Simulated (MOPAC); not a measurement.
## Run report: C₂H₆BClOSi, geometry relaxation (part 1 of 2)

The run: geometry relaxation of C₂H₆BClOSi, SMILES C=C(O)B([SiH3])Cl. Method and program: PM6-DH2, closed shell, dispersion DH2, COSMO solvent ethanol (MOPAC 23.2.5).

Some settings of this run were made unusual or wrong on purpose. The geometry: force field.

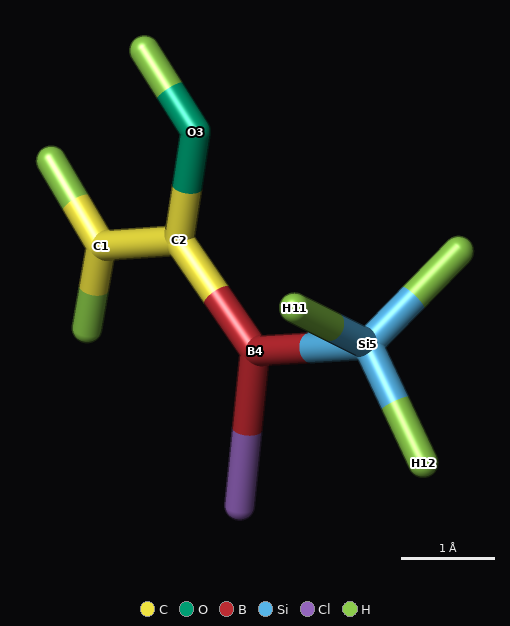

*The structure as given in the input (stick view, seen at a tilt; atoms are numbered from 1 in the order of the input).*

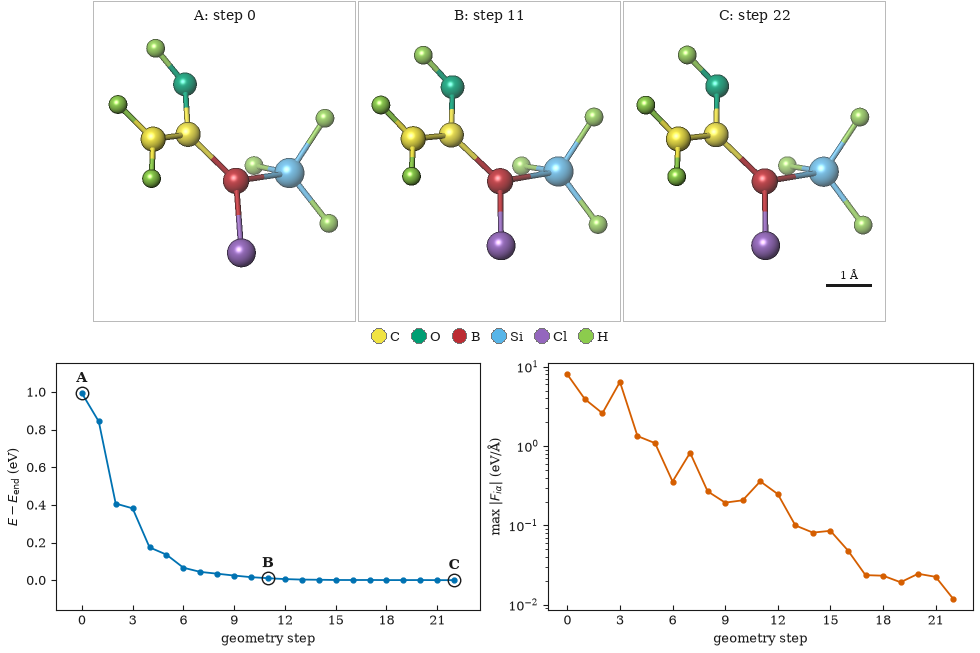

*Frames of the relaxation (ball-and-stick view, seen at a tilt) above the curves, on which the letters mark them (steps are counted from 0).*

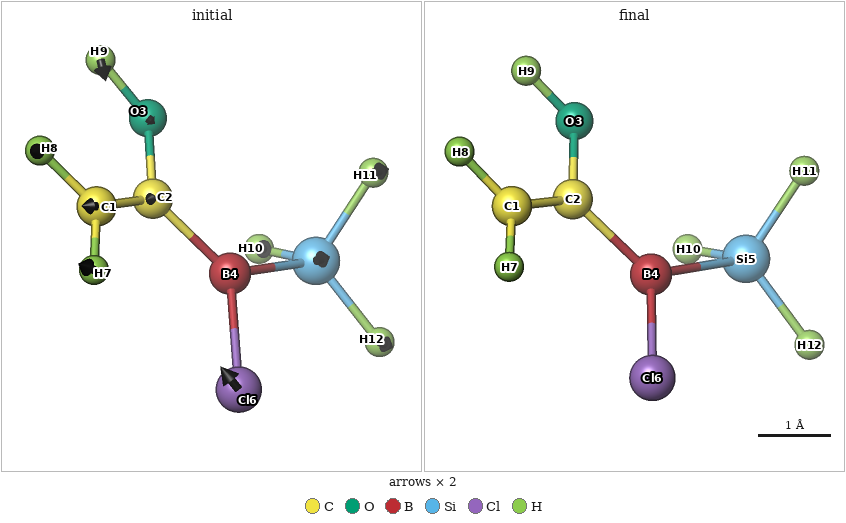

*Before (left) and after (right) the relaxation, at one scale (ball-and-stick view, seen at a tilt). The black arrows give the displacements, magnified 2 times.*

The atom that moves furthest after the best rigid fit is Cl6 (0.21 Å). Largest moves by element: Cl 0.21 Å, H 0.16 Å, Si 0.14 Å, C 0.13 Å, O 0.06 Å, B 0.04 Å. Among the contacts that change: B4–Si5 1.911 → 2.082 Å, B4–Cl6 1.916 → 1.768 Å, O3–H9 1.063 → 1.001 Å, Si5–H12 1.438 → 1.488 Å. Among the angles that change: C2–O3–H9 122.7° → 112.6°, O3–C2–B4 116.0° → 110.1°, C2–B4–Cl6 118.3° → 112.9°. The energy falls by 0.994 eV in 22 geometry steps. The largest force component goes from 8 to 0.012 eV/Å. (Atoms are counted from 1 in the order of the input.)

The input that produced these results follows, with the program's output.

### The input (calc.mop)
```
ITRY=74 PL EPS=24.9 CYCLES=30 SHIFT=500 PM6-DH2 AUX(PRECISION=6) T=10M THREADS=1
C2H6BClOSi optimise

C     -1.029900 +1     1.391900 +1     1.202500 +1
C     -0.174500 +1     0.741100 +1     0.498400 +1
O      1.104100 +1     1.219400 +1     0.379600 +1
B     -0.465200 +1    -0.601700 +1    -0.214200 +1
Si     0.816200 +1    -1.595900 +1    -1.225000 +1
Cl    -2.244600 +1    -1.306800 +1    -0.129800 +1
H     -2.074300 +1     1.099000 +1     1.295900 +1
H     -0.767500 +1     2.384500 +1     1.665200 +1
H      1.435100 +1     2.101500 +1     0.871600 +1
H      1.324700 +1    -0.739700 +1    -2.272300 +1
H      1.909600 +1    -1.944400 +1    -0.284600 +1
H      0.243300 +1    -2.804200 +1    -1.753500 +1
```

Command:
```bash
mopac calc.mop
```

### Log
```
MOPAC v23.2.5
PM6-DH2 CALCULATION RESULTS

 *  PM6-DH2    - CORRECT DISPERSION AND HYDROGEN BOND TERMS USING PM6-DH2
 *  EPS=24.9   - USE COSMO IMPLICIT SOLVATION MODEL
 *  THREADS=1  - MULTI-THREADING NOT USED
 *  CYCLES=    - DO A MAXIMUM OF 30 STEPS
 *  SHIFT      - A DAMPING FACTOR OF  500.00 DEFINED
 *  ITRY=      - DO A MAXIMUM OF    74 ITERATIONS FOR SCF
 *  AUX        - OUTPUT AUXILIARY INFORMATION
 *  PL         - MONITOR CONVERGENCE IN DENSITY MATRIX
ITRY=74 PL EPS=24.9 CYCLES=30 SHIFT=500 PM6-DH2 AUX(PRECISION=6) T=10M THREADS=1
 C2H6BClOSi optimise

   ATOM   CHEMICAL          X               Y               Z
  NUMBER   SYMBOL      (ANGSTROMS)     (ANGSTROMS)     (ANGSTROMS)

     1       C         -1.02990000  *   1.39190000  *   1.20250000  *
     2       C         -0.17450000  *   0.74110000  *   0.49840000  *
     3       O          1.10410000  *   1.21940000  *   0.37960000  *
     4       B         -0.46520000  *  -0.60170000  *  -0.21420000  *
     5      Si          0.81620000  *  -1.59590000  *  -1.22500000  *
     6      Cl         -2.24460000  *  -1.30680000  *  -0.12980000  *
     7       H         -2.07430000  *   1.09900000  *   1.29590000  *
     8       H         -0.76750000  *   2.38450000  *   1.66520000  *
     9       H          1.43510000  *   2.10150000  *   0.87160000  *
    10       H          1.32470000  *  -0.73970000  *  -2.27230000  *
    11       H          1.90960000  *  -1.94440000  *  -0.28460000  *
    12       H          0.24330000  *  -2.80420000  *  -1.75350000  *

          CARTESIAN COORDINATES

    NO.       ATOM           X           Y           Z

     1         C         -1.0299      1.3919      1.2025
     2         C         -0.1745      0.7411      0.4984
     3         O          1.1041      1.2194      0.3796
     4         B         -0.4652     -0.6017     -0.2142
     5        Si          0.8162     -1.5959     -1.2250
     6        Cl         -2.2446     -1.3068     -0.1298
     7         H         -2.0743      1.0990      1.2959
     8         H         -0.7675      2.3845      1.6652
     9         H          1.4351      2.1015      0.8716
    10         H          1.3247     -0.7397     -2.2723
    11         H          1.9096     -1.9444     -0.2846
    12         H          0.2433     -2.8042     -1.7535

           Empirical Formula: C2 H6 O B Si Cl  =    12 atoms

      MOLECULAR POINT GROUP   :   Cs

      RHF CALCULATION, NO. OF DOUBLY OCCUPIED LEVELS = 17

          Geometry optimization using EF
 ITERATION   1 PLS= 0.100E+01 0.000E+00 ENERGY     4358.027190 DELTAE 4258.0271896
 ITERATION   2 PLS= 0.112E+01 0.000E+00 ENERGY       60.853038 DELTAE-4297.1741513
 ITERATION   3 PLS= 0.741E-01 0.000E+00 ENERGY       31.864708 DELTAE  -28.9883308
 ITERATION   4 PLS= 0.450E-01 0.000E+00 ENERGY      -36.411119 DELTAE  -68.2758268
 ITERATION   5 PLS= 0.212E-01 0.000E+00 ENERGY        4.252524 DELTAE   40.6636428
 ITERATION   6 PLS= 0.405E-01 0.000E+00 ENERGY        1.622273 DELTAE   -2.6302505
 ITERATION   7 PLS= 0.211E-01 0.000E+00 ENERGY       -1.078461 DELTAE   -2.7007339
 ITERATION   8 PLS= 0.414E-02 0.000E+00 ENERGY        0.515880 DELTAE    1.5943407
 ITERATION   9 PLS= 0.182E-02 0.000E+00 ENERGY        0.510744 DELTAE   -0.0051361
 ITERATION  10 PLS= 0.911E-03 0.000E+00 ENERGY        0.507427 DELTAE   -0.0033172
 ITERATION  11 PLS= 0.196E-03 0.000E+00 ENERGY        0.508965 DELTAE    0.0015386
 ITERATION  12 PLS= 0.131E-03 0.000E+00 ENERGY        0.508940 DELTAE   -0.0000257
 ITERATION   1 PLS= 0.881E-04 0.000E+00 ENERGY       -5.336365 DELTAE -105.3363650
 ITERATION   2 PLS= 0.264E-01 0.000E+00 ENERGY       -5.934396 DELTAE   -0.5980313
 ITERATION   3 PLS= 0.964E-02 0.000E+00 ENERGY       -6.059679 DELTAE   -0.1252831
 ITERATION   4 PLS= 0.520E-02 0.000E+00 ENERGY       -6.149068 DELTAE   -0.0893884
 ITERATION   5 PLS= 0.639E-03 0.000E+00 ENERGY       -6.107814 DELTAE    0.0412533
 ITERATION   6 PLS= 0.423E-03 0.000E+00 ENERGY       -6.108216 DELTAE   -0.0004012
 ITERATION   7 PLS= 0.272E-03 0.000E+00 ENERGY       -6.108936 DELTAE   -0.0007199
 ITERATION   8 PLS= 0.431E-04 0.000E+00 ENERGY       -6.108494 DELTAE    0.0004416

          *********************************************
          *                                           *
          *                 WARNING                   *
          *                                           *
          *********************************************

          Dispersion parameters missing for Silicon

          *********************************************
          *                                           *
          *              END OF WARNING               *
          *                                           *
          *********************************************

          DIAGONAL MATRIX USED AS START HESSIAN

 CYCLE:     1 TIME:   0.047 TIME LEFT: 10.00M  GRAD.:   378.858 HEAT: -6.874201
 ITERATION   1 PLS= 0.305E-04 0.000E+00 ENERGY       34.282918 DELTAE  -65.7170823
 ITERATION   2 PLS= 0.330E-01 0.000E+00 ENERGY       15.379357 DELTAE  -18.9035611
 ITERATION   3 PLS= 0.131E-01 0.000E+00 ENERGY       12.694914 DELTAE   -2.6844428
 ITERATION   4 PLS= 0.108E-01 0.000E+00 ENERGY       10.953030 DELTAE   -1.7418835
 ITERATION   5 PLS= 0.495E-02 0.000E+00 ENERGY       11.993046 DELTAE    1.0400161
 ITERATION   6 PLS= 0.304E-02 0.000E+00 ENERGY       11.979431 DELTAE   -0.0136155
 ITERATION   7 PLS= 0.216E-02 0.000E+00 ENERGY       11.956970 DELTAE   -0.0224613
 ITERATION   8 PLS= 0.217E-03 0.000E+00 ENERGY       11.972601 DELTAE    0.0156315
 ITERATION   1 PLS= 0.168E-03 0.000E+00 ENERGY       -3.994507 DELTAE -103.9945074
[... 111 lines of further cycles ...]
 ITERATION   1 PLS= 0.176E-04 0.000E+00 ENERGY      -29.016179 DELTAE -129.0161787
 ITERATION   2 PLS= 0.399E-03 0.000E+00 ENERGY      -29.017789 DELTAE   -0.0016099
 ITERATION   3 PLS= 0.174E-03 0.000E+00 ENERGY      -29.018068 DELTAE   -0.0002790
 ITERATION   4 PLS= 0.759E-04 0.000E+00 ENERGY      -29.018211 DELTAE   -0.0001433
 CYCLE:    22 TIME:   0.016 TIME LEFT:  9.99M  GRAD.:     1.120 HEAT: -29.78432
 ITERATION   1 PLS= 0.146E-04 0.000E+00 ENERGY      -29.018977 DELTAE -129.0189767
 ITERATION   2 PLS= 0.525E-03 0.000E+00 ENERGY      -29.020839 DELTAE   -0.0018618
 ITERATION   3 PLS= 0.225E-03 0.000E+00 ENERGY      -29.021212 DELTAE   -0.0003737
 ITERATION   4 PLS= 0.974E-04 0.000E+00 ENERGY      -29.021449 DELTAE   -0.0002370
 CYCLE:    23 TIME:   0.016 TIME LEFT:  9.99M  GRAD.:     0.643 HEAT: -29.78702

     GRADIENT =  0.64335 IS LESS THAN CUTOFF =  1.00000

 ITERATION   1 PLS= 0.189E-04 0.000E+00 ENERGY      -29.021332 DELTAE -129.0213323
 ITERATION   2 PLS= 0.115E-04 0.000E+00 ENERGY      -29.021333 DELTAE   -0.0000004
 ITERATION   3 PLS= 0.716E-05 0.000E+00 ENERGY      -29.021333 DELTAE   -0.0000001
 ITERATION   4 PLS= 0.479E-05 0.000E+00 ENERGY      -29.021333 DELTAE   -0.0000000

 -------------------------------------------------------------------------------
 ITRY=74 PL EPS=24.9 CYCLES=30 SHIFT=500 PM6-DH2 AUX(PRECISION=6) T=10M THREADS=1
 C2H6BClOSi optimise

     GEOMETRY OPTIMISED USING EIGENVECTOR FOLLOWING (EF).
     SCF FIELD WAS ACHIEVED

                              PM6-DH2 CALCULATION

          FINAL HEAT OF FORMATION =        -29.78702 KCAL/MOL =    -124.62890 KJ/MOL
          VAN DER WAALS AREA      =        158.30 SQUARE ANGSTROMS

          DIELECTRIC ENERGY       =         -0.23043 EV
          COSMO AREA              =        158.30 SQUARE ANGSTROMS
          COSMO VOLUME            =        155.88 CUBIC ANGSTROMS

          GRADIENT NORM           =          0.64335          =       0.18572 PER ATOM
          IONIZATION POTENTIAL    =          9.526153 EV
          HOMO LUMO ENERGIES (EV) =         -9.526 -1.216
          NO. OF FILLED LEVELS    =         17
          MOLECULAR WEIGHT        =        120.4173         POINT GROUP:  Cs

          MOLECULAR DIMENSIONS (Angstroms)

            Atom       Atom       Distance
            H    12    H     8     6.51026
            H     9   Cl     6     4.08898
            H    10    H    11     2.45808

          SCF CALCULATIONS        =         26

          WALL-CLOCK TIME         =      0.473 SECONDS
          COMPUTATION TIME        =      0.293 SECONDS

   ATOM   CHEMICAL          X               Y               Z
  NUMBER   SYMBOL      (ANGSTROMS)     (ANGSTROMS)     (ANGSTROMS)

     1       C         -1.12386179  *   1.45458056  *   1.24487826  *
     2       C         -0.24430380  *   0.75136356  *   0.52991648  *
     3       O          1.06395931  *   1.14619968  *   0.35729579  *
     4       B         -0.50377136  *  -0.60441540  *  -0.22129103  *
     5      Si          0.91756566  *  -1.68230304  *  -1.29560879  *
     6      Cl         -2.17131970  *  -1.17046308  *  -0.06538881  *
     7       H         -2.15517609  *   1.16713627  *   1.38997704  *
     8       H         -0.88568740  *   2.38364255  *   1.74629551  *
     9       H          1.27445339  *   2.00043392  *   0.83459841  *
    10       H          1.40933309  *  -0.80660779  *  -2.39502926  *
    11       H          2.01649522  *  -2.03799799  *  -0.35605466  *
    12       H          0.29336128  *  -2.91367103  *  -1.84977662  *

                             CARTESIAN COORDINATES

   1    C       -1.123861790     1.454580557     1.244878260
   2    C       -0.244303805     0.751363561     0.529916479
   3    O        1.063959305     1.146199683     0.357295790
   4    B       -0.503771357    -0.604415403    -0.221291027
   5   Si        0.917565658    -1.682303045    -1.295608793
   6   Cl       -2.171319696    -1.170463081    -0.065388807
   7    H       -2.155176088     1.167136275     1.389977038
   8    H       -0.885687401     2.383642552     1.746295507
   9    H        1.274453392     2.000433921     0.834598411
  10    H        1.409333087    -0.806607790    -2.395029262
  11    H        2.016495221    -2.037997993    -0.356054664
  12    H        0.293361277    -2.913671026    -1.849776620

           Empirical Formula: C2 H6 O B Si Cl  =    12 atoms

      MOLECULAR POINT GROUP   :   Cs

                  EIGENVALUES
 -30.51262 -26.80217 -26.17164 -21.85429 -19.02877 -17.76249 -17.05850 -15.26463
 -14.13227 -13.18684 -12.83442 -12.25607 -12.00274 -11.66893 -11.59524  -9.83407
  -9.52615  -1.21629  -0.76042   0.48110   0.89640   1.01437   1.30066   1.42877
   1.89711   1.99812   2.79825   3.10880   3.79738   4.48255   4.48900   5.10489
   5.54263   5.97024   6.41922  88.80932  88.88270  89.00749  89.34142  89.35998

              NET ATOMIC CHARGES AND DIPOLE CONTRIBUTIONS

  ATOM NO.   TYPE          CHARGE      No. of ELECS.   s-Pop       p-Pop       d-Pop
    1          C          -0.508660        4.5087     1.12811     3.38055
    2          C           0.178368        3.8216     1.13138     2.69025
    3          O          -0.523030        6.5230     1.80762     4.71541
    4          B           0.071265        2.9287     1.21676     1.71197
    5         Si           0.225866        3.7741     1.25861     2.06192     0.45360
    6         Cl          -0.190573        7.1906     1.99118     5.19636     0.00303
    7          H           0.190341        0.8097     0.80966
    8          H           0.182397        0.8176     0.81760
    9          H           0.352854        0.6471     0.64715
   10          H           0.006088        0.9939     0.99391
   11          H           0.006825        0.9932     0.99317
   12          H           0.008259        0.9917     0.99174
 DIPOLE           X         Y         Z       TOTAL
 POINT-CHG.     2.207    -0.410    -0.846     2.399
 HYBRID        -0.784     1.368     1.067     1.904
 SUM            1.423     0.958     0.220     1.729

          ATOMIC ORBITAL ELECTRON POPULATIONS

     Atom    s        px        py        pz      x^2-y^2     xz        z^2       yz        xy
    1  C   1.12811   1.13029   1.13602   1.11424
    2  C   1.13138   0.77298   0.97800   0.93928
    3  O   1.80762   1.40198   1.54621   1.76722
    4  B   1.21676   0.65591   0.64268   0.41338
    5 Si   1.25861   0.65547   0.70285   0.70360   0.05977   0.13735   0.02620   0.13287   0.09740
    6 Cl   1.99118   1.42371   1.87787   1.89479   0.00088   0.00047   0.00035   0.00031   0.00102
    7  H   0.80966
    8  H   0.81760
    9  H   0.64715
   10  H   0.99391
   11  H   0.99317
   12  H   0.99174

 *                    *
 * JOB ENDED NORMALLY *
 *                    *

 TOTAL JOB TIME:             0.48 SECONDS

 == MOPAC DONE ==
```

### Trajectory as extended XYZ (Å, eV, eV/Å), 18 of the 23 frames kept, from step=0 to step=22
```
12
Properties=species:S:1:pos:R:3:forces:R:3 step=0 energy=-0.29809
C    -1.0299    1.3919    1.2025   -8.0017   6.6217   6.2668
C    -0.1745    0.7411    0.4984    7.2804  -4.4787  -5.0521
O     1.1041    1.2194    0.3796    1.6093   0.1359  -0.4356
B    -0.4652   -0.6017   -0.2142   -2.5761   0.0238   0.6430
Si    0.8162   -1.5959   -1.2250    1.6433  -1.2243  -0.5022
Cl   -2.2446   -1.3068   -0.1298    1.7676   1.0281   0.1396
H    -2.0743    1.0990    1.2959    0.0695   0.1900   0.2876
H    -0.7675    2.3845    1.6652   -0.4341  -0.8245  -0.1252
H     1.4351    2.1015    0.8716   -1.3250  -1.2226  -0.3948
H     1.3247   -0.7397   -2.2723    0.1912   0.4485  -0.5549
H     1.9096   -1.9444   -0.2846    0.0868  -0.0209   0.1006
H     0.2433   -2.8042   -1.7535   -0.3112  -0.6770  -0.3728
```
